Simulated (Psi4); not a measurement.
# Single-point calculation, with input and output: C2ClFO (charge +1) (part 1 of 2)

The run: single-point calculation of C2ClFO, charge +1, multiplicity 2. Method and program: MP2/aug-cc-pVDZ, UHF (Psi4 1.11).

The geometry is that of the parent species in another charge or spin state. The geometry comes from this level: GFN2-xTB.

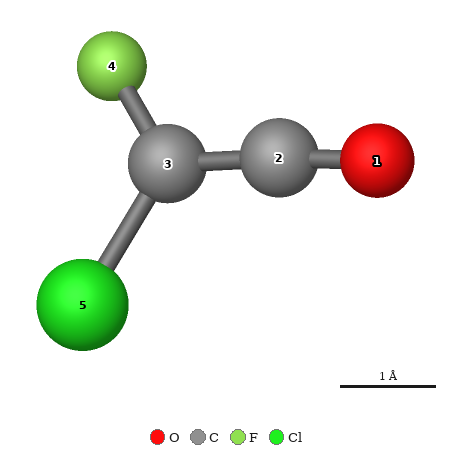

Fig. 1: The structure (ball-and-stick view, seen at a tilt; atoms are numbered from 1 in the order of the input). Bond lengths as drawn: C–C 1.30 Å, C–Cl 1.74 Å, C–F 1.35 Å and C–O 1.16 Å.

**The input (c2clfo_ase.py)**
```python
import numpy as np
from ase.calculators.psi4 import Psi4
from ase import Atoms

atoms = Atoms(['O', 'C', 'C', 'F', 'Cl'], positions=[
    [-1.002990, -0.767880, 1.590460],
    [-0.386740, -0.413190, 0.672780],
    [0.265680, 0.078810, -0.343610],
    [1.193360, -0.595910, -1.046840],
    [-0.069310, 1.698180, -0.872800],
])
calc = Psi4(atoms=atoms, method='mp2', basis='aug-cc-pVDZ', memory='1600MB', num_threads=1, charge=1, multiplicity=2, label='psi4-calc', reference='uhf')
calc.psi4.set_options({'puream': True, 'e_convergence': 1e-09, 'd_convergence': 1e-08, 'scf_type': 'pk', 'num_frozen_docc': 9, 'mp2_type': 'conv', 'maxiter': 200})
atoms.calc = calc

print(f'energy: {atoms.get_potential_energy():.6f} eV')
```

Run as:
```bash
python c2clfo_ase.py
```

**Output**
```
=> Loading Basis Set <=

    Name: AUG-CC-PVDZ
    Role: ORBITAL
    Keyword: BASIS

         ---------------------------------------------------------
                                   SCF
                              UHF Reference
                        1 Threads,   1525 MiB Core
         ---------------------------------------------------------

  ==> Geometry <==

    Molecular point group: c1
    Full point group: C1

    Geometry (in Angstrom), charge = 1, multiplicity = 2:

       Center              X                  Y                   Z               Mass
    ------------   -----------------  -----------------  -----------------  -----------------
         O           -1.032286724320    -1.105966408858     1.814164826932    15.994914619570
         C           -0.416036724320    -0.751276408858     0.896484826932    12.000000000000
         C            0.236383275680    -0.259276408858    -0.119905173068    12.000000000000
         F            1.164063275680    -0.933996408858    -0.823135173068    18.998403162730
         CL          -0.098606724320     1.360093591142    -0.649095173068    34.968852682000

  Running in c1 symmetry.

  Rotational constants: A =      0.21114  B =      0.10248  C =      0.06899 [cm^-1]
  Rotational constants: A =   6329.83661  B =   3072.12528  C =   2068.30475 [MHz]
  Nuclear repulsion =  193.684345942116039

  Charge       = 1
  Multiplicity = 2
  Electrons    = 45
  Nalpha       = 23
  Nbeta        = 22

  ==> Algorithm <==

  SCF Algorithm Type is PK.
  DIIS enabled.
  MOM disabled.
  Fractional occupation disabled.
  Guess Type is SAD.
  Energy threshold   = 1.00e-09
  Density threshold  = 1.00e-08
  Integral threshold = 1.00e-12

  ==> Primary Basis <==

  Basis Set: AUG-CC-PVDZ
    Blend: AUG-CC-PVDZ
    Number of shells: 47
    Number of basis functions: 119
    Number of Cartesian functions: 129
    Spherical Harmonics?: true
    Max angular momentum: 2

  ==> Integral Setup <==

  Using in-core PK algorithm.
   Calculation information:
      Number of atoms:                   5
      Number of AO shells:              47
      Number of primitives:            153
      Number of atomic orbitals:       129
      Number of basis functions:       119

      Integral cutoff                 1.00e-12
      Number of threads:                 1

  Performing in-core PK
  Using 50986740 doubles for integral storage.
  We computed 620573 shell quartets total.
  Whereas there are 636756 unique shell quartets.

  ==> DiskJK: Disk-Based J/K Matrices <==

    J tasked:                  Yes
    K tasked:                  Yes
    wK tasked:                  No
    Memory [MiB]:             1144
    Schwarz Cutoff:          1E-12

  Minimum eigenvalue in the overlap matrix is 8.6122705509E-05.
  Reciprocal condition number of the overlap matrix is 1.1790453006E-05.
    Using symmetric orthogonalization.

  ==> Pre-Iterations <==

  SCF Guess: Superposition of Atomic Densities via on-the-fly atomic UHF (no occupation information).

   -------------------------
    Irrep   Nso     Nmo
   -------------------------
     A        119     119
   -------------------------
    Total     119     119
   -------------------------

  ==> Iterations <==

                        Total Energy        Delta E     RMS |[F,P]|

   @UHF iter SAD:  -708.82185858401863   -7.08822e+02   0.00000e+00
   @UHF iter   1:  -709.02905090223044   -2.07192e-01   4.03433e-03 ADIIS/DIIS
   @UHF iter   2:  -709.07894583027178   -4.98949e-02   3.63383e-03 ADIIS/DIIS
   @UHF iter   3:  -709.15265425793018   -7.37084e-02   6.33989e-04 ADIIS/DIIS
   @UHF iter   4:  -709.15725321556010   -4.59896e-03   2.74030e-04 ADIIS/DIIS
   @UHF iter   5:  -709.15879961117025   -1.54640e-03   1.57052e-04 ADIIS/DIIS
   @UHF iter   6:  -709.15960321959244   -8.03608e-04   1.11434e-04 ADIIS/DIIS
   @UHF iter   7:  -709.16023703903852   -6.33819e-04   7.66394e-05 DIIS
   @UHF iter   8:  -709.16064480602506   -4.07767e-04   5.75338e-05 DIIS
   @UHF iter   9:  -709.16088274132710   -2.37935e-04   4.68445e-05 DIIS
   @UHF iter  10:  -709.16110457397519   -2.21833e-04   3.51682e-05 DIIS
   @UHF iter  11:  -709.16125420698563   -1.49633e-04   2.09571e-05 DIIS
   @UHF iter  12:  -709.16129413530996   -3.99283e-05   1.25470e-05 DIIS
   @UHF iter  13:  -709.16130540283029   -1.12675e-05   7.98644e-06 DIIS
   @UHF iter  14:  -709.16130905537818   -3.65255e-06   6.27283e-06 DIIS
   @UHF iter  15:  -709.16131164987200   -2.59449e-06   4.30745e-06 DIIS
   @UHF iter  16:  -709.16131316005431   -1.51018e-06   2.29005e-06 DIIS
   @UHF iter  17:  -709.16131359945007   -4.39396e-07   1.04042e-06 DIIS
   @UHF iter  18:  -709.16131365304625   -5.35962e-08   5.63824e-07 DIIS
   @UHF iter  19:  -709.16131366650211   -1.34559e-08   3.09783e-07 DIIS
   @UHF iter  20:  -709.16131367087075   -4.36864e-09   1.29122e-07 DIIS
   @UHF iter  21:  -709.16131367205196   -1.18121e-09   5.39152e-08 DIIS
   @UHF iter  22:  -709.16131367231378   -2.61821e-10   2.35419e-08 DIIS
   @UHF iter  23:  -709.16131367236824   -5.44560e-11   8.84219e-09 DIIS
  Energy and wave function converged.

  ==> Post-Iterations <==

   @Spin Contamination Metric:   8.589786901E-02
   @S^2 Expected:                7.500000000E-01
   @S^2 Observed:                8.358978690E-01
   @S   Expected:                5.000000000E-01
   @S   Observed:                5.000000000E-01

    Orbital Energies [Eh]
    ---------------------

    Alpha Occupied:

       1A   -105.136686     2A    -26.632011     3A    -21.021567
       4A    -11.740896     5A    -11.725787     6A    -10.859184
       7A     -8.325253     8A     -8.325162     9A     -8.322213
      10A     -1.932330    11A     -1.836158    12A     -1.481106
      13A     -1.342739    14A     -1.098116    15A     -1.064553
      16A     -1.034474    17A     -1.002069    18A     -0.985367
      19A     -0.942824    20A     -0.869852    21A     -0.806378
      22A     -0.736377    23A     -0.683880

    Alpha Virtual:

      24A     -0.219652    25A     -0.107370    26A     -0.100547
      27A     -0.088129    28A     -0.057777    29A     -0.054283
      30A     -0.048582    31A     -0.015718    32A     -0.012291
      33A     -0.011209    34A      0.007703    35A      0.011067
      36A      0.025705    37A      0.054740    38A      0.104101
      39A      0.107817    40A      0.113329    41A      0.127021
      42A      0.143124    43A      0.144904    44A      0.163251
      45A      0.172625    46A      0.193122    47A      0.199569
      48A      0.219847    49A      0.240402    50A      0.251950
      51A      0.285675    52A      0.321612    53A      0.329250
      54A      0.335992    55A      0.408802    56A      0.429691
      57A      0.447389    58A      0.485559    59A      0.486227
      60A      0.503089    61A      0.520058    62A      0.549989
      63A      0.551996    64A      0.649506    65A      0.681430
      66A      0.698343    67A      0.728916    68A      0.777163
      69A      0.798174    70A      0.820392    71A      0.867981
      72A      0.884257    73A      0.892331    74A      0.908947
      75A      0.939283    76A      0.995694    77A      1.041099
      78A      1.106166    79A      1.134285    80A      1.143810
      81A      1.172043    82A      1.196544    83A      1.226805
      84A      1.238715    85A      1.273955    86A      1.306282
      87A      1.340407    88A      1.386598    89A      1.390328
      90A      1.413222    91A      1.452661    92A      1.477322
      93A      1.535846    94A      1.567379    95A      1.597578
      96A      1.658063    97A      1.733788    98A      1.747795
      99A      1.822864   100A      1.855603   101A      2.118044
     102A      2.121140   103A      2.193451   104A      2.298448
     105A      2.330081   106A      2.512369   107A      2.595955
     108A      3.162704   109A      3.293590   110A      3.295029
     111A      3.328812   112A      3.449158   113A      3.554748
     114A      3.843428   115A      4.712836   116A      4.715693
     117A      4.737397   118A      4.791004   119A      4.846599

    Beta Occupied:

       1A   -105.135901     2A    -26.628945     3A    -20.993958
       4A    -11.734764     5A    -11.721835     6A    -10.858315
       7A     -8.327821     8A     -8.321931     9A     -8.319090
      10A     -1.923129    11A     -1.781936    12A     -1.445733
      13A     -1.315222    14A     -1.084375    15A     -1.041043
      16A     -0.993540    17A     -0.960501    18A     -0.905821
      19A     -0.877293    20A     -0.854624    21A     -0.734898
      22A     -0.730651

    Beta Virtual:

      23A     -0.278058    24A     -0.213780    25A     -0.106464
      26A     -0.073582    27A     -0.057286    28A     -0.056780
      29A     -0.046794    30A     -0.017650    31A     -0.013488
      32A     -0.009463    33A     -0.008656    34A      0.012583
      35A      0.018527    36A      0.025888    37A      0.058806
      38A      0.107343    39A      0.107645    40A      0.122628
      41A      0.128943    42A      0.146696    43A      0.151986
      44A      0.166236    45A      0.174809    46A      0.195848
      47A      0.202174    48A      0.226605    49A      0.239282
      50A      0.259056    51A      0.293061    52A      0.323667
      53A      0.330403    54A      0.350561    55A      0.412451
      56A      0.433545    57A      0.448627    58A      0.488307
      59A      0.507807    60A      0.512933    61A      0.519925
      62A      0.550411    63A      0.580379    64A      0.653547
      65A      0.685200    66A      0.704093    67A      0.732739
      68A      0.788270    69A      0.817321    70A      0.826939
      71A      0.874651    72A      0.890930    73A      0.897801
      74A      0.922527    75A      0.962290    76A      0.999673
      77A      1.044395    78A      1.114152    79A      1.144081
      80A      1.153897    81A      1.179434    82A      1.201405
      83A      1.242869    84A      1.245385    85A      1.278672
      86A      1.302685    87A      1.346669    88A      1.392408
      89A      1.395670    90A      1.438195    91A      1.454242
      92A      1.479642    93A      1.545093    94A      1.590347
      95A      1.640026    96A      1.672315    97A      1.738944
      98A      1.754611    99A      1.826874   100A      1.874323
     101A      2.121152   102A      2.135663   103A      2.198850
     104A      2.302012   105A      2.348038   106A      2.519800
     107A      2.602970   108A      3.172386   109A      3.312199
     110A      3.350612   111A      3.369823   112A      3.489599
     113A      3.573192   114A      3.866168   115A      4.718548
     116A      4.721707   117A      4.742443   118A      4.789347
     119A      4.851233

    Final Occupation by Irrep:
              A
    DOCC [    22 ]
    SOCC [     1 ]
    NA   [    23 ]
    NB   [    22 ]
```

Timing: the Psi4 run behind this (5 atoms in its input) took 17 s on one thread of AMD EPYC 9R45 (Zen 5). The host was shared, so the time is rough.
